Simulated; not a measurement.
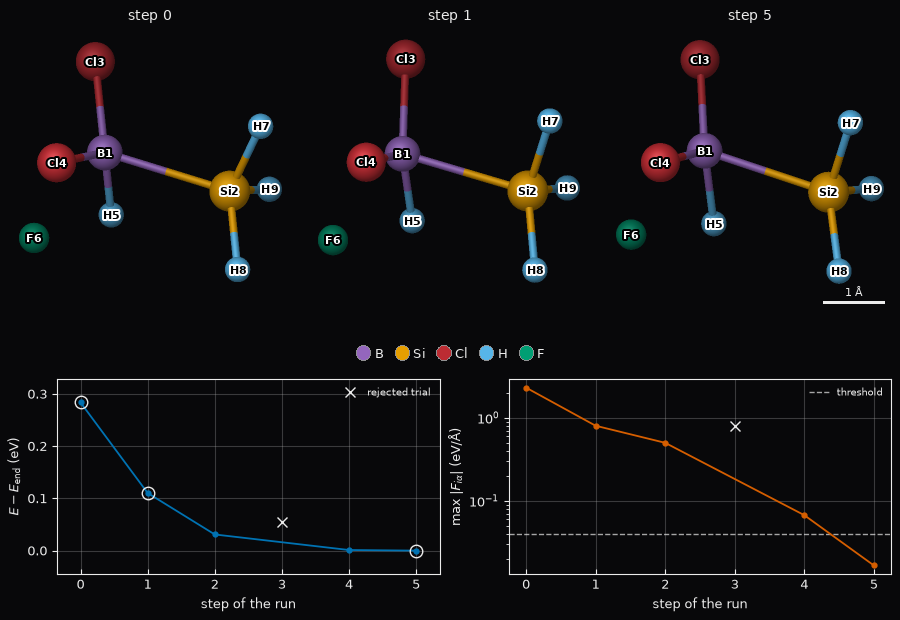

Frames of a constrained relaxation of BSiH4Cl2F, marked on the history of the run. A ball-and-stick model, seen at a tilt.

The reaction that was planned forms B1–F6, Si2–H5 and breaks B1–Si2, H5–F6 (atoms numbered from 1 in input order).

The calculation used an electronic-structure code, RKS PBE0-D4/def2-SVP. Set-up: held fixed: the distance between atoms 1 (B) and 6 (F), the distance between atoms 2 (Si) and 5 (H), the distance between atoms 1 (B) and 2 (Si), the distance between atoms 5 (H) and 6 (F), counting from 1; force threshold 0.04 eV/Å; at most 150 steps.

Question: Describe the path.

Answer: The largest move after the best rigid fit is that of H7, 0.18 Å. By element the largest moves are H 0.18 Å, Cl 0.08 Å, F 0.08 Å, B 0.03 Å, Si 0.03 Å. Near-neighbour distances that change, for instance: B1–H5 1.241 → 1.448 Å, Si2–H7 1.463 → 1.490 Å, B1–Cl3 1.741 → 1.749 Å. Bond angles that change, for instance: B1–Si2–H7 98.5° → 90.3°, Cl3–B1–Cl4 118.8° → 122.4°, Si2–B1–H5 72.7° → 69.9°. Over 4 accepted moves (5 points after the start) the energy falls by 0.284 eV. The largest force component left free by the constraints goes from 2.3 to 0.017 eV/Å. The line search rejected the trial step at point 3 of the run, counted from 0. From step 0 to 1: H7 moves most (0.20 Å), energy −0.173 eV. From step 1 to 5: F6 moves most (0.11 Å), energy −0.110 eV.

```csv
step,"E − E(0), eV","largest force component, eV/Å",note
0,0.0000,2.3089,
1,-0.1733,0.8036,
2,-0.2527,0.5006,
3,-0.2289,0.7970,rejected
4,-0.2824,0.0674,
5,-0.2836,0.0168,
```

The PBE0-D4/def2-SVP run behind this (9 atoms in its input) took 9.5 s of wall time on 4 threads of Arm Neoverse V2. Command: `dft run in.yaml --threads 4 --pin off --events-out ev --progress --plain --max-ram 9574MiB`. The host was shared, and the program was a development build.
